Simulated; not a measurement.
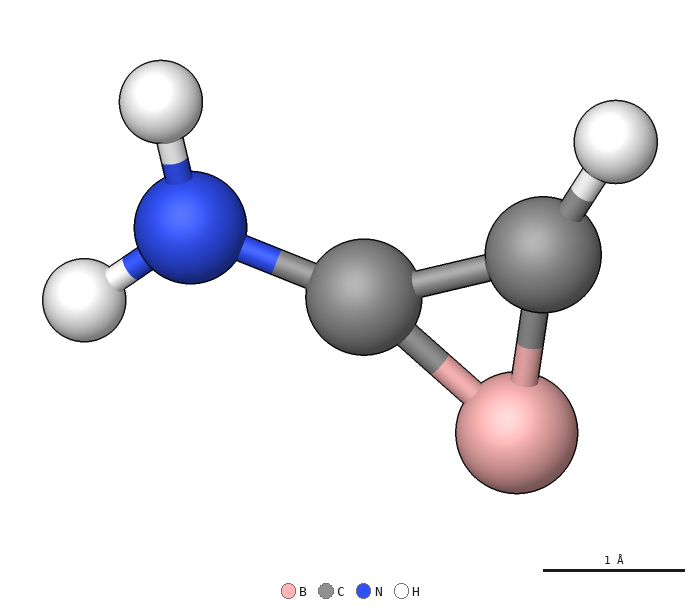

Every bond is drawn as one stick, whatever its order.

The species is neutral and a spin doublet.

Description:

The molecule is C₂H₃BN. This geometry has Cs symmetry. It is an open-shell species. All atoms lie on one plane. Coordination, clear cases only: 1 N trigonal planar.

The parts below concern this one geometry. Atoms keep their numbers from picture to picture. The computed structure is the end point of a PBE0-D4/def2-TZVP optimisation. No frequency run is at hand to confirm it as a minimum.

### Electronic properties

No frequency run is at hand to confirm it as a minimum. Properties computed with UKS B3LYP-D4/def2-TZVPP.

Give the ⟨S²⟩ of the determinant at this level.

Answer. 0.754.

Estimate the dispersion correction.

Answer. −18.3 kJ/mol.

### Charges

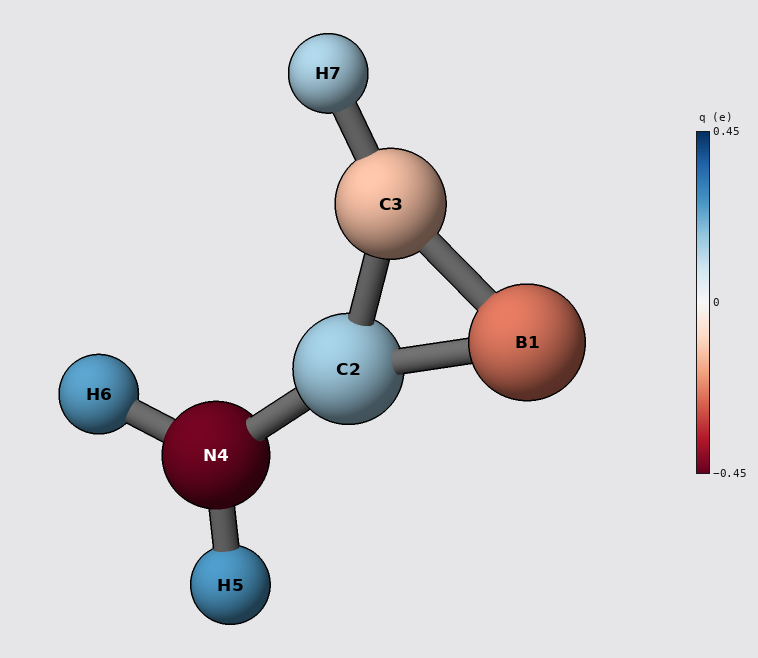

Atoms are coloured by their Mulliken charges. No frequency run is at hand to confirm it as a minimum. Level of theory: UKS PBE0-D4/def2-TZVP.

Which atom carries the highest charge (most positive or least negative)?

Answer. H5 (0.26 e).

And the lowest?

Answer. N4 (−0.43 e).

Give the Mulliken charges atom by atom.

```json
{"atom": "B1", "value (e)": "−0.24"}
{"atom": "C2", "value (e)": "0.16"}
{"atom": "C3", "value (e)": "−0.13"}
{"atom": "N4", "value (e)": "−0.43"}
{"atom": "H5", "value (e)": "0.26"}
{"atom": "H6", "value (e)": "0.24"}
{"atom": "H7", "value (e)": "0.14"}
```

### Dipole moment

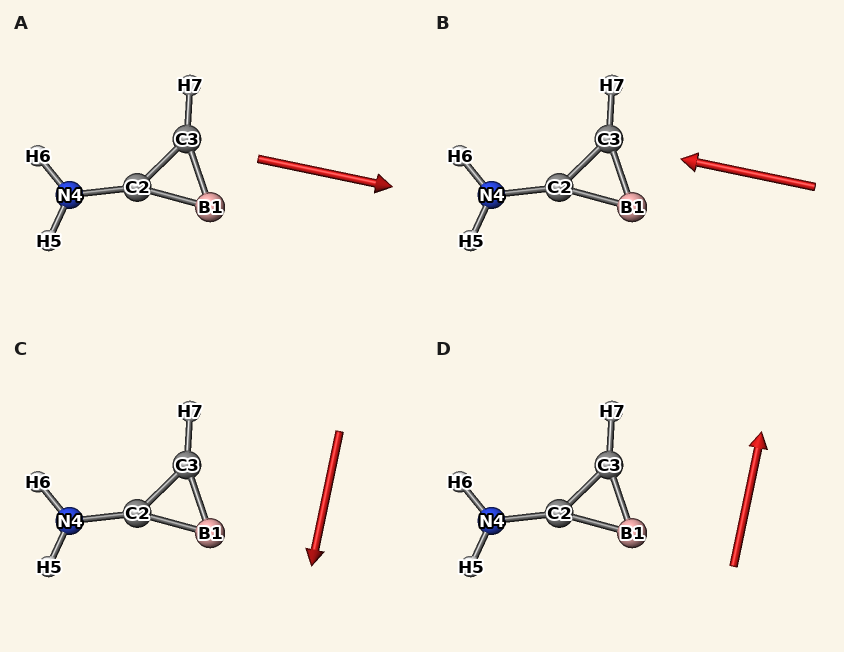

The same molecule four times, each with an arrow. No frequency run is at hand to confirm it as a minimum. Method: UKS PBE0-D4/def2-TZVP.

Which arrow points along the dipole moment, from the negative to the positive end?

Answer. B. The dipole moment is 3.44 D; it points from the side of B1 to the side of H6 (the outermost atoms at the two ends).

Mulliken values depend strongly on the basis set and can even reverse the polarity of a bond.

Wall times with 7 atoms in the input: B3LYP-D4/def2-TZVPP, 2.3 s; PBE0-D4/def2-TZVP, 17 s. They ran on 2 threads of Arm Neoverse V2. Launch command: `dft run in.yaml --threads 2 --pin off --events-out ev --progress --plain --max-ram 4352MiB`. This isn't a like-for-like benchmark. The hosts were shared, and the program was a development build.
